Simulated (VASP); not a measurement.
# SnSe: structure and properties in VASP, part 2 of 9

What structure and properties does PBE give SnSe, and how near are they to the measured ones? The start is a cell from a database of measured crystal structures.

VASP 6.6.1, plane waves and PAW; the level of theory is named at each step.

So far, gap on the k-mesh (eV): step 2 (relaxing cell and atoms (PBE)) 0.618.

The database entry behind the starting cell differs from later determinations by our own check (an axis about 0.9 % long against later determinations), so it need not match the best structure at ambient conditions.

## Step 3: Second relaxation

Level of this step: PBE; plane waves and PAW (Sn_d, Se) (VASP).

The basis stayed that of the start cell while the cell moved. A rerun from the cell reached resets it; the error of the finite cutoff stays.

The input, INCAR:

```
SYSTEM = SnSe
PREC = Accurate
ENCUT = 400
EDIFF = 1E-06
NELM = 100
ISMEAR = 0
SIGMA = 0.05
LREAL = .FALSE.
ALGO = Normal
GGA = PE
NBANDS = 49
LORBIT = 11
LWAVE = .FALSE.
LCHARG = .FALSE.
KPAR = 4
IBRION = 2
NSW = 60
ISIF = 3
EDIFFG = -0.01
```

The input, POSCAR:

```
SnSe
1.0
   11.7705572083      0.0000000000      0.0000000000
    0.0000000000      4.2084441490      0.0000000000
    0.0000000000      0.0000000000      4.5518885864
Sn Se
4 4
Direct
    0.1208318900      0.2500000000      0.1143766149
    0.3791681100      0.7500000000      0.6143766149
    0.6208318900      0.2500000000      0.3856233851
    0.8791681100      0.7500000000      0.8856233851
    0.3550258800      0.2500000000      0.0228914669
    0.1449741200      0.7500000000      0.5228914669
    0.8550258800      0.2500000000      0.4771085331
    0.6449741200      0.7500000000      0.9771085331
```

The input, KPOINTS:

```
Automatic mesh
0
Gamma
3 6 6
0 0 0
```

Potentials, in the order of the species: Sn_d and Se (PBE family, release 64).

The run is started by

```console
$ mpirun -np 4 vasp_std
```

The log of the run:

```text
[... set-up lines as in an earlier step ...]
 entering main loop
       N       E                     dE             d eps       ncg     rms          rms(c)
DAV:   1     0.782566689878E+03    0.78257E+03   -0.32096E+04  3330   0.176E+03
DAV:   2     0.969125688576E+02   -0.68565E+03   -0.66441E+03  3168   0.515E+02
DAV:   3    -0.257953187813E+02   -0.12271E+03   -0.11755E+03  3832   0.186E+02
DAV:   4    -0.334406962440E+02   -0.76454E+01   -0.75515E+01  3679   0.485E+01
DAV:   5    -0.336893440325E+02   -0.24865E+00   -0.24818E+00  3788   0.918E+00    0.622E+00
DAV:   6    -0.328861308944E+02    0.80321E+00   -0.15370E+00  4306   0.580E+00    0.387E+00
DAV:   7    -0.328861153417E+02    0.15553E-04   -0.57103E-01  3985   0.251E+00    0.159E+00
DAV:   8    -0.328853739751E+02    0.74137E-03   -0.52409E-02  4081   0.145E+00    0.338E-01
DAV:   9    -0.328855598699E+02   -0.18589E-03   -0.75510E-03  3883   0.566E-01    0.114E-01
DAV:  10    -0.328857295044E+02   -0.16963E-03   -0.90323E-04  3812   0.136E-01    0.616E-02
DAV:  11    -0.328858053144E+02   -0.75810E-04   -0.23880E-04  4151   0.835E-02    0.183E-02
DAV:  12    -0.328857946475E+02    0.10667E-04   -0.31499E-05  3865   0.287E-02    0.665E-03
DAV:  13    -0.328857955286E+02   -0.88106E-06   -0.54989E-06  3016   0.100E-02
   1 F= -.32885796E+02 E0= -.32885796E+02  d E =-.328858E+02
 curvature:   0.00 expect dE= 0.000E+00 dE for cont linesearch  0.000E+00
 trial: gam= 0.00000 g(F)=  0.233E-04 g(S)=  0.955E-04 ort = 0.000E+00 (trialstep = 0.100E+01)
 search vector abs. value=  0.119E-03
 bond charge predicted
       N       E                     dE             d eps       ncg     rms          rms(c)
DAV:   1    -0.328869599470E+02   -0.11653E-02   -0.28667E-02  4114   0.154E+00    0.191E-01
DAV:   2    -0.328860994608E+02    0.86049E-03   -0.21892E-03  3944   0.426E-01    0.811E-02
DAV:   3    -0.328858915852E+02    0.20788E-03   -0.74335E-04  4137   0.229E-01    0.197E-02
DAV:   4    -0.328858767787E+02    0.14807E-04   -0.40367E-05  3580   0.386E-02    0.939E-03
DAV:   5    -0.328858721593E+02    0.46194E-05   -0.45127E-06  3116   0.137E-02    0.388E-03
DAV:   6    -0.328858715488E+02    0.61049E-06   -0.77852E-07  1868   0.793E-03
   2 F= -.32885872E+02 E0= -.32885872E+02  d E =-.760202E-04
[...]
3 F= -.32885869E+02 E0= -.32885869E+02  d E =-.734450E-04
[...]
4 F= -.32885871E+02 E0= -.32885871E+02  d E =-.757421E-04
[...]
5 F= -.32885910E+02 E0= -.32885910E+02  d E =-.392022E-04
 trial-energy change:   -0.000039  1 .order   -0.000039   -0.000045   -0.000033
 step:   3.8781(harm=  3.8781)  dis= 0.00288  next Energy=   -32.885956 (dE=-0.847E-04)
 bond charge predicted
       N       E                     dE             d eps       ncg     rms          rms(c)
DAV:   1    -0.328863343685E+02   -0.42373E-03   -0.10610E-01  4418   0.154E+00    0.123E-01
DAV:   2    -0.328860817052E+02    0.25266E-03   -0.20471E-03  4113   0.354E-01    0.570E-02
DAV:   3    -0.328859803455E+02    0.10136E-03   -0.34627E-04  4020   0.148E-01    0.167E-02
DAV:   4    -0.328859732612E+02    0.70843E-05   -0.31580E-05  3458   0.378E-02    0.890E-03
DAV:   5    -0.328859691670E+02    0.40942E-05   -0.29696E-06  2542   0.126E-02    0.257E-03
DAV:   6    -0.328859687111E+02    0.45594E-06   -0.13018E-06  1670   0.108E-02
   6 F= -.32885969E+02 E0= -.32885969E+02  d E =-.974404E-04
 curvature:  -2.94 expect dE=-0.141E-03 dE for cont linesearch -0.237E-05
 trial: gam= 0.49913 g(F)=  0.995E-05 g(S)=  0.382E-04 ort = 0.730E-05 (trialstep = 0.148E+01)
 search vector abs. value=  0.719E-04
 reached required accuracy - stopping structural energy minimisation
```

It took 5.6 min on 4 MPI ranks of AMD EPYC 7R43, shared host; peak memory 1.4 GiB; 22 min of CPU time.

Parts of OUTCAR (step 3):

```text
  LATTYP: Found a simple orthorhombic cell.
 ALAT       =     4.2084441490
 B/A-ratio  =     1.0816084104
 C/A-ratio  =     2.7968904402

 Found     32 irreducible k-points:

   ENCUT  =  400.0 eV  29.40 Ry    5.42 a.u.  19.19  6.86  7.42*2*pi/ulx,y,z

   NELECT =      80.0000    total number of electrons

 E-fermi :   5.0938

 k-point     1 :       0.0000    0.0000    0.0000
  band No.  band energies     occupation
    ...
     36       3.0676      2.00000
     37       3.3395      2.00000
     38       3.6879      2.00000
     39       4.1797      2.00000
     40       4.3639      2.00000
     41       5.6193      0.00000
     42       7.5953      0.00000
     43       7.7843      0.00000
     44       7.8374      0.00000
     45       8.0430      0.00000
    ...

 k-point     2 :       0.3333    0.0000    0.0000
  band No.  band energies     occupation
    ...
     36       2.9614      2.00000
     37       3.0560      2.00000
     38       3.2279      2.00000
     39       4.2657      2.00000
     40       4.3568      2.00000
     41       6.6322      0.00000
     42       7.4641      0.00000
     43       7.5558      0.00000
     44       7.7943      0.00000
     45       8.3432      0.00000
    ...

  Total        0.0389877     -0.0437848     -0.0537985      0.0000000      0.0000000      0.0000000
  in kB        0.2763019     -0.3102982     -0.3812643      0.0000000      0.0000000      0.0000000
  external PRESSURE =      -0.1384202 kB  Pullay stress =       0.0000000 kB

  energy-cutoff  :      400.00
  volume of cell :      226.08
      direct lattice vectors                 reciprocal lattice vectors
    11.783370246  0.000000000  0.000000000     0.084865364  0.000000000  0.000000000
     0.000000000  4.209822807 -0.000000000     0.000000000  0.237539689 -0.000000000
     0.000000000  0.000000000  4.557441823     0.000000000  0.000000000  0.219421342

 POSITION                                       TOTAL-FORCE (eV/Angst)
 -----------------------------------------------------------------------------------
      1.42702      1.05246      0.52117         0.003700      0.000000      0.005349
      4.46467      3.15737      2.79989        -0.003700      0.000000      0.005349
      7.31870      1.05246      1.75755         0.003700     -0.000000     -0.005349
     10.35635      3.15737      4.03627        -0.003700     -0.000000     -0.005349
      4.18204      1.05246      0.10566         0.002160     -0.000000     -0.002140
      1.70965      3.15737      2.38438        -0.002160     -0.000000     -0.002140
     10.07372      1.05246      2.17306         0.002160      0.000000      0.002140
      7.60133      3.15737      4.45179        -0.002160      0.000000      0.002140
 -----------------------------------------------------------------------------------
    total drift:                                0.000000      0.000000     -0.000000

  FREE ENERGIE OF THE ION-ELECTRON SYSTEM (eV)
  ---------------------------------------------------
  free  energy   TOTEN  =       -32.8859687111 eV

  energy  without entropy=      -32.8859687111  energy(sigma->0) =      -32.88596871

 total charge
# of ion       s       p       d       tot
------------------------------------------
    1        1.351   0.727   9.986  12.064
    2        1.351   0.727   9.986  12.064
    3        1.351   0.727   9.986  12.064
    4        1.351   0.727   9.986  12.064
    5        1.472   2.314   0.022   3.808
    6        1.472   2.314   0.022   3.808
    7        1.472   2.314   0.022   3.808
    8        1.472   2.314   0.022   3.808
--------------------------------------------------
tot         11.291  12.164  40.033  63.488

[... 6 parts as in an earlier step ...]

[... 6 further parts left out ...]
```

CONTCAR:

```
SnSe
   1.00000000000000
    11.7833702455070188    0.0000000000000000    0.0000000000000000
     0.0000000000000000    4.2098228074211335   -0.0000000000000000
     0.0000000000000000    0.0000000000000000    4.5574418232711169
  Sn              Se
     4     4
Direct
     0.1211042411124377    0.2500000000000000    0.1143565919667327
     0.3788957588875622    0.7500000000000000    0.6143565919667326
     0.6211042411124377    0.2500000000000000    0.3856434080332673
     0.8788957588875623    0.7500000000000000    0.8856434080332674
     0.3549099425589006    0.2500000000000000    0.0231832767761818
     0.1450900574410993    0.7500000000000000    0.5231832767761818
     0.8549099425589007    0.2500000000000000    0.4768167232238181
     0.6450900574410993    0.7500000000000000    0.9768167232238182
```

Relaxation path:

```csv
step,energy less that of the first step (eV),largest force (eV/Å),pressure (GPa),volume (Å³)
1,0.0000,0.0085,0.05,225.48
2,-0.0001,0.0105,0.01,225.77
3,-0.0001,0.0131,-0.02,225.88
4,-0.0001,0.0131,-0.01,225.83
5,-0.0001,0.0103,-0.01,225.90
6,-0.0002,0.0065,-0.01,226.08
```

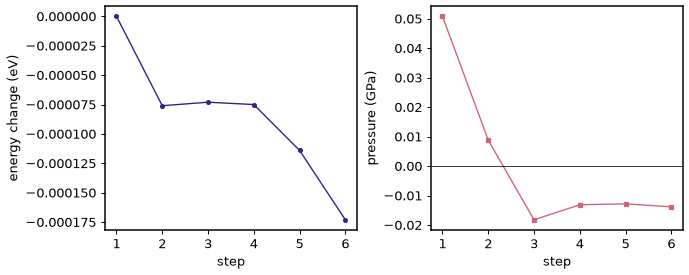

Energy and pressure along the relaxation.

```csv
"conventional cell, symmetrised",before,after,change
a (Å),11.771,11.783,+0.1 %
b (Å),4.208,4.210,+0.0 %
c (Å),4.552,4.557,+0.1 %
volume (Å³/atom),28.19,28.26,+0.3 %
```

Final coordinates:

```xyz
8
Lattice="11.7834 0.0000 0.0000 0.0000 4.2098 0.0000 0.0000 0.0000 4.5574" Properties=species:S:1:pos:R:3 pbc="T T T"
Sn    1.4270    1.0525    0.5212
Sn    4.4647    3.1574    2.7999
Sn    7.3187    1.0525    1.7575
Sn   10.3564    3.1574    4.0363
Se    4.1820    1.0525    0.1057
Se    1.7096    3.1574    2.3844
Se   10.0737    1.0525    2.1731
Se    7.6013    3.1574    4.4518
```

Numbers from this step:

```
free energy (TOTEN)             : -32.89 eV
Fermi energy                    : 5.094 eV
pressure                        : -0.01384 GPa
SCF cycles over all ionic steps : 41
gap on the k-mesh               : 0.6222 eV
least direct gap on the k-mesh  : 0.8526 eV
```

It ends with a largest force of 0.007 eV/Å and a pressure of -0.01 GPa.

## Step 4: Single point with fields (PBE)

The relaxed cell gets a fresh self-consistent run, on a basis set for its own volume, to fix the density and to check the remaining stress.

Edit INCAR of step 3 so:

```diff
@@ -13,7 +13,5 @@
 LWAVE = .FALSE.
-LCHARG = .FALSE.
-KPAR = 4
-IBRION = 2
-NSW = 60
-ISIF = 3
-EDIFFG = -0.01
+LCHARG = .TRUE.
+ISIF = 2
+LELF = .TRUE.
+LVHAR = .TRUE.
```

The input, POSCAR:

```
SnSe
1.0
   11.7833702455      0.0000000000      0.0000000000
    0.0000000000      4.2098228074      0.0000000000
    0.0000000000      0.0000000000      4.5574418233
Sn Se
4 4
Direct
    0.1211042411      0.2500000000      0.1143565920
    0.3788957589      0.7500000000      0.6143565920
    0.6211042411      0.2500000000      0.3856434080
    0.8788957589      0.7500000000      0.8856434080
    0.3549099426      0.2500000000      0.0231832768
    0.1450900574      0.7500000000      0.5231832768
    0.8549099426      0.2500000000      0.4768167232
    0.6450900574      0.7500000000      0.9768167232
```

KPOINTS is that of step 3.

The run is started by

```console
$ mpirun -np 4 vasp_std
```

The log of the run:

```text
[banner, memory and clock lines left out]
running    4 mpi-ranks, on    1 nodes
 distrk:  each k-point on    4 cores,    1 groups
 distr:  one band on    1 cores,    4 groups

 POSCAR found type information on POSCAR SnSe
 POSCAR found :  2 types and       8 ions
 LDA part: xc-table for (Slater+PW92), standard interpolation
|                                                                             |
|           W    W    AA    RRRRR   N    N  II  N    N   GGGG   !!!           |
|           W    W   A  A   R    R  NN   N  II  NN   N  G    G  !!!           |
|           W    W  A    A  R    R  N N  N  II  N N  N  G       !!!           |
|           W WW W  AAAAAA  RRRRR   N  N N  II  N  N N  G  GGG   !            |
|           WW  WW  A    A  R   R   N   NN  II  N   NN  G    G                |
|           W    W  A    A  R    R  N    N  II  N    N   GGGG   !!!           |
|                                                                             |
|     The number of bands has been changed from the values supplied in        |
|     The orbitals not found in the WAVECAR file will be initialized with     |
|     random numbers, which is usually adequate. For correlated               |
|     calculations, however, you should redo the groundstate calculation.     |
|     I found NBANDS = 49. Now, NBANDS = 52.                                  |
|                                                                             |

 POSCAR, INCAR and KPOINTS ok, starting setup
 FFT: planning ... GRIDC
 FFT: planning ... GRID_SOFT
 FFT: planning ... GRID
 WAVECAR not read
 entering main loop
       N       E                     dE             d eps       ncg     rms          rms(c)
DAV:   1     0.782720656495E+03    0.78272E+03   -0.31717E+04  3572   0.166E+03
DAV:   2     0.993488442750E+02   -0.68337E+03   -0.65732E+03  3384   0.489E+02
DAV:   3    -0.250857422843E+02   -0.12443E+03   -0.11826E+03  3964   0.180E+02
DAV:   4    -0.334367658083E+02   -0.83510E+01   -0.82128E+01  3832   0.480E+01
DAV:   5    -0.336926264846E+02   -0.25586E+00   -0.25464E+00  3908   0.907E+00    0.622E+00
DAV:   6    -0.328854792614E+02    0.80715E+00   -0.11125E+00  4500   0.549E+00    0.385E+00
DAV:   7    -0.328864811247E+02   -0.10019E-02   -0.53858E-01  4208   0.239E+00    0.162E+00
DAV:   8    -0.328856839868E+02    0.79714E-03   -0.42399E-02  4140   0.135E+00    0.366E-01
DAV:   9    -0.328859195046E+02   -0.23552E-03   -0.62518E-03  4008   0.525E-01    0.121E-01
DAV:  10    -0.328861027949E+02   -0.18329E-03   -0.94276E-04  3808   0.133E-01    0.600E-02
DAV:  11    -0.328861792827E+02   -0.76488E-04   -0.19840E-04  4352   0.776E-02    0.202E-02
DAV:  12    -0.328861689001E+02    0.10383E-04   -0.23001E-05  3744   0.250E-02    0.723E-03
DAV:  13    -0.328861695322E+02   -0.63214E-06   -0.56342E-06  3124   0.906E-03
   1 F= -.32886170E+02 E0= -.32886170E+02  d E =-.208396E-11
```

The job ended after 2 min (4 MPI ranks; peak memory 0.67 GiB; 7.8 min of CPU time).

OUTCAR, selected parts (step 4):

```text
  LATTYP: Found a simple orthorhombic cell.
 ALAT       =     4.2098228074
 B/A-ratio  =     1.0825733129
 C/A-ratio  =     2.7990181023

 Found     32 irreducible k-points:

   k-points           NKPTS =     32   k-points in BZ     NKDIM =     32   number of bands    NBANDS=     52

   ENCUT  =  400.0 eV  29.40 Ry    5.42 a.u.  19.22  6.87  7.43*2*pi/ulx,y,z

   NELECT =      80.0000    total number of electrons

 E-fermi :   5.0373

 k-point     1 :       0.0000    0.0000    0.0000
  band No.  band energies     occupation
    ...
     36       3.0675      2.00000
     37       3.3395      2.00000
     38       3.6879      2.00000
     39       4.1797      2.00000
     40       4.3639      2.00000
     41       5.6193      0.00000
     42       7.5953      0.00000
     43       7.7842      0.00000
     44       7.8373      0.00000
     45       8.0430      0.00000
    ...

 k-point     2 :       0.3333    0.0000    0.0000
  band No.  band energies     occupation
    ...
     36       2.9614      2.00000
     37       3.0560      2.00000
     38       3.2279      2.00000
     39       4.2656      2.00000
     40       4.3568      2.00000
     41       6.6322      0.00000
     42       7.4640      0.00000
     43       7.5557      0.00000
     44       7.7942      0.00000
     45       8.3433      0.00000
    ...

  Total        0.0165374     -0.0658363     -0.0757799      0.0000000     -0.0000000      0.0000000
  in kB        0.1171987     -0.4665753     -0.5370444      0.0000000     -0.0000000      0.0000000
  external PRESSURE =      -0.2954737 kB  Pullay stress =       0.0000000 kB

  energy-cutoff  :      400.00
  volume of cell :      226.08
      direct lattice vectors                 reciprocal lattice vectors
    11.783370246  0.000000000  0.000000000     0.084865364  0.000000000  0.000000000
     0.000000000  4.209822807  0.000000000     0.000000000  0.237539689  0.000000000
     0.000000000  0.000000000  4.557441823     0.000000000  0.000000000  0.219421342

 POSITION                                       TOTAL-FORCE (eV/Angst)
 -----------------------------------------------------------------------------------
      1.42702      1.05246      0.52117         0.004533     -0.000000      0.005191
      4.46467      3.15737      2.79989        -0.004533      0.000000      0.005191
      7.31870      1.05246      1.75755         0.004533     -0.000000     -0.005191
     10.35635      3.15737      4.03627        -0.004533      0.000000     -0.005191
      4.18204      1.05246      0.10566         0.002197     -0.000000     -0.002108
      1.70965      3.15737      2.38438        -0.002197      0.000000     -0.002108
     10.07372      1.05246      2.17306         0.002197      0.000000      0.002108
      7.60133      3.15737      4.45179        -0.002197      0.000000      0.002108
 -----------------------------------------------------------------------------------
    total drift:                               -0.000000      0.000000      0.000000

  FREE ENERGIE OF THE ION-ELECTRON SYSTEM (eV)
  ---------------------------------------------------
  free  energy   TOTEN  =       -32.8861695322 eV

  energy  without entropy=      -32.8861695322  energy(sigma->0) =      -32.88616953

[... 6 parts as in an earlier step ...]

[... 5 further parts left out ...]
```

Numbers from this step:

```yaml
scf_cycles: 13
bands: 52
fermi_energy: 5.037 eV
pressure: -0.02955 GPa
```

Valence electrons inside each PAW sphere by angular momentum. Sphere charges, by row:

```csv
atom,s (e),p (e),d (e),tot (e)
Sn1,1.351,0.727,9.986,12.06
Sn2,1.351,0.727,9.986,12.06
Sn3,1.351,0.727,9.986,12.06
Sn4,1.351,0.727,9.986,12.06
Se5,1.472,2.314,0.022,3.808
Se6,1.472,2.314,0.022,3.808
Se7,1.472,2.314,0.022,3.808
Se8,1.472,2.314,0.022,3.808
```

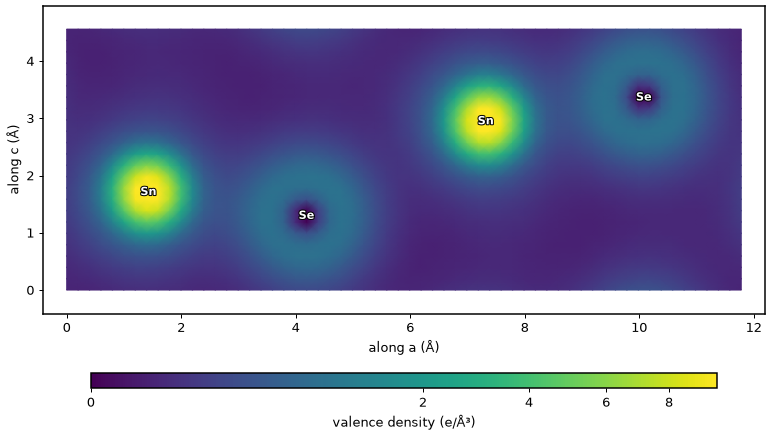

Valence density in the ac plane at fractional y = 0.250, with atoms of Sn and Se within 0.2 Å of it. It is the smooth field of the valence electrons, not physical close to the nuclei. The map starts off the cell's origin, so that atoms lie inside it. The colour scale is stretched toward low values.

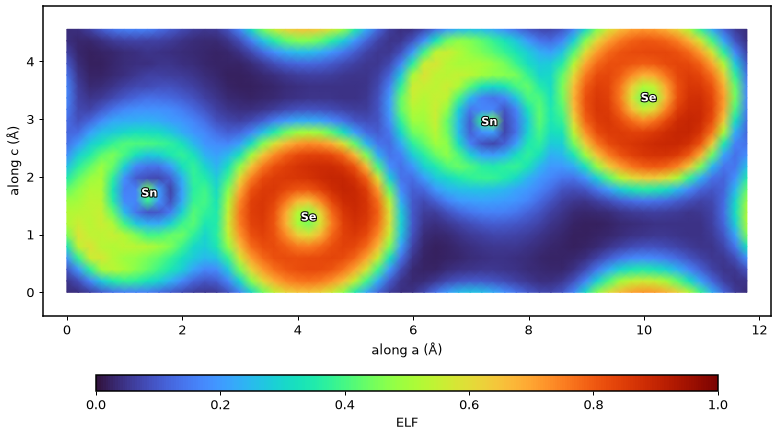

ELF in the ac plane at fractional y = 0.250, with atoms of Sn and Se within 0.2 Å of it. It is the smooth field of the valence electrons, not physical close to the nuclei. The map starts off the cell's origin, so that atoms lie inside it.

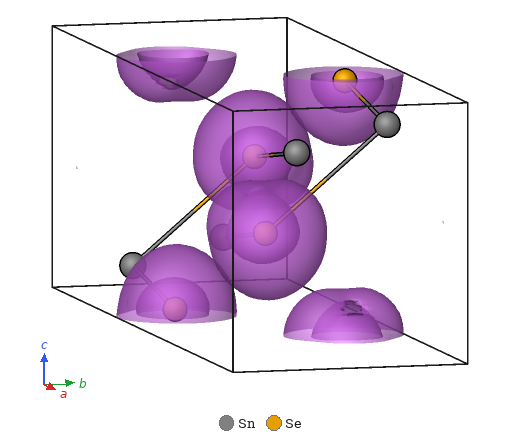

Surface of ELF = 0.82.

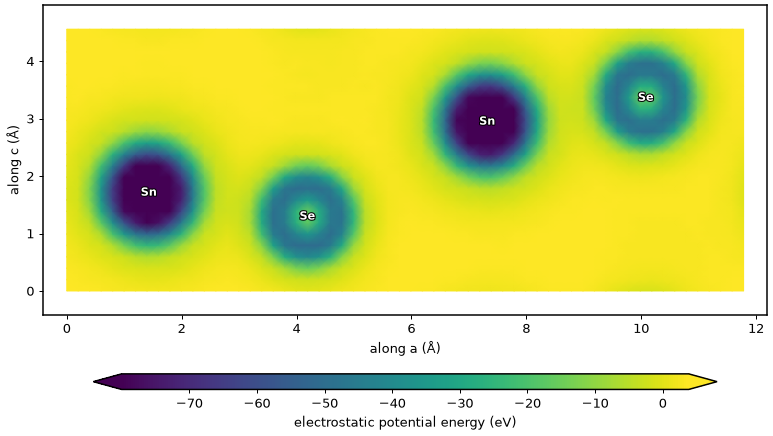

Electrostatic potential energy in the ac plane at fractional y = 0.250, with atoms of Sn and Se within 0.2 Å of it. With pseudopotentials it is smooth inside the atoms' cores, unlike the true potential. The map starts off the cell's origin, so that atoms lie inside it.

In this run the pressure is -0.03 GPa, small enough to go on.

[end of part 2 of 9]

[Lines on the potential files, build, host, timing and source positions are cut from VASP's logs without a mark.]

[Logs are printed without paths, hosts, clocks, repeated set-up lines and the standing remarks that a program may print on its own settings, such as how far it seeks lower states.]

[Hosts, paths, dates, database ids (printed as entryN), source tags and the programs' standing remarks are cut or masked in the printed files.]

[A measured line is paired with the nearest computed mode of its activity, which favours agreement.]

[In band tables of VASP the shares of atoms and orbitals are scaled to a sum of 1 inside the atoms' spheres.]
